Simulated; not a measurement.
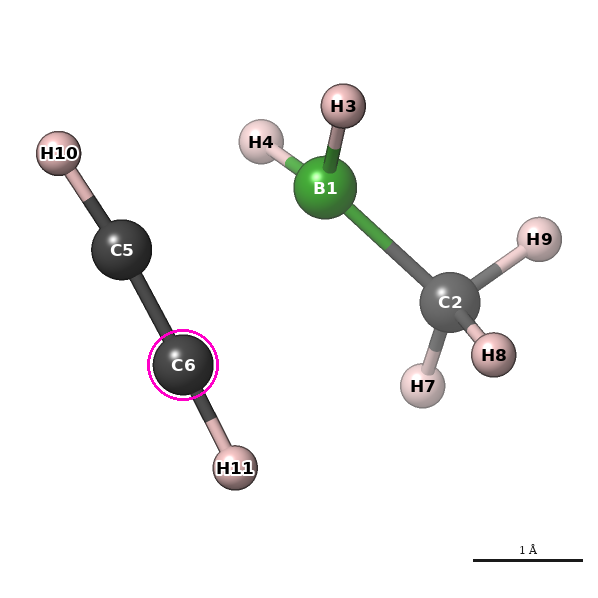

Orthographic view. Atoms fade into the background with distance from the viewer. The computed structure is the end point of a PBE0-D4/def2-TZVP optimisation.

Name the neighbours of the circled atom.

The circled atom is C6; it is bonded to C5, H11.

Which two atoms are farthest apart in space?

H9 and H10, 4.80 Å.

Of B1 and H3, which is nearer the viewer?

H3; the bond to B1 points away from the viewer, so it looks shorter than its 1.20 Å.

Time and hardware: the PBE0-D4/def2-TZVP run behind this (11 atoms in its input) took 29 s on 4 threads of AMD EPYC 7R43. The host was shared, so the time is rough. The program was a development build.
